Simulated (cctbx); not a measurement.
# Bonding in the diffraction of NaHg₂

NaHg₂ (space group P6/mmm, No. 191), with a = 5.121 Å and c = 3.403 Å. Static structure factors of the conventional cell, from a PBE density from GPAW (a 450 eV cutoff and 5 × 5 × 7 k-points), are set against those of free spherical atoms at the same places. The cell and the atoms were relaxed with PBE first.

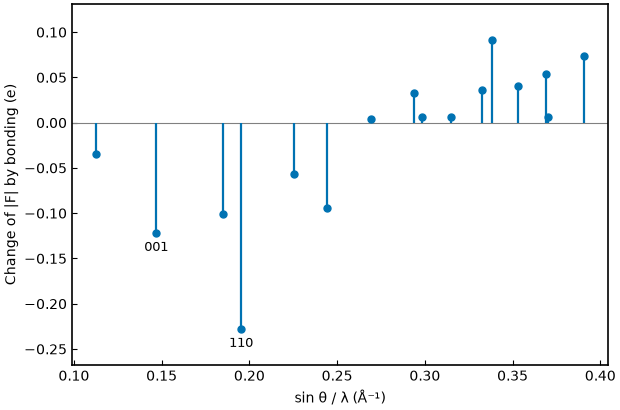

Among the reflections shown the largest change is on 110: |F| goes from 145.23 to 145.01 e, a change of −0.2 %.

| reflection | d (Å) | free atoms (e) | crystal (e) | change (e) |
| --- | --- | --- | --- | --- |
| 100 | 4.435 | 65.54 | 65.51 | −0.035 |
| 001 | 3.403 | 135.81 | 135.69 | −0.122 |
| 101 | 2.700 | 77.79 | 77.69 | −0.101 |
| 110 | 2.560 | 145.23 | 145.01 | −0.228 |
| 200 | 2.217 | 58.00 | 57.94 | −0.057 |
| 111 | 2.046 | 121.16 | 121.06 | −0.094 |
| 201 | 1.858 | 69.76 | 69.77 | 0.004 |
| 002 | 1.702 | 128.09 | 128.13 | 0.033 |

Whether NaHg₂ takes this structure at room conditions isn't tested here.

Values given without a source come from calculations.

Measured cost of this study's runs, whether or not they are used above (NaHg2), on shared hosts:

| program | run | level | atoms | k-mesh | cutoff | hardware | wall time |
| --- | --- | --- | --- | --- | --- | --- | --- |
| GPAW | SCF and density | PBE | 3 | 7×5×5 | 450 eV | 4 MPI ranks of Arm Neoverse V2 | 8 s |
| cctbx | structure factors | – | – | – | – | 1 thread of Arm Neoverse V2 | 0.24 s |

Each time is that of one step. Some steps read the files of earlier runs, which need not all be listed here.
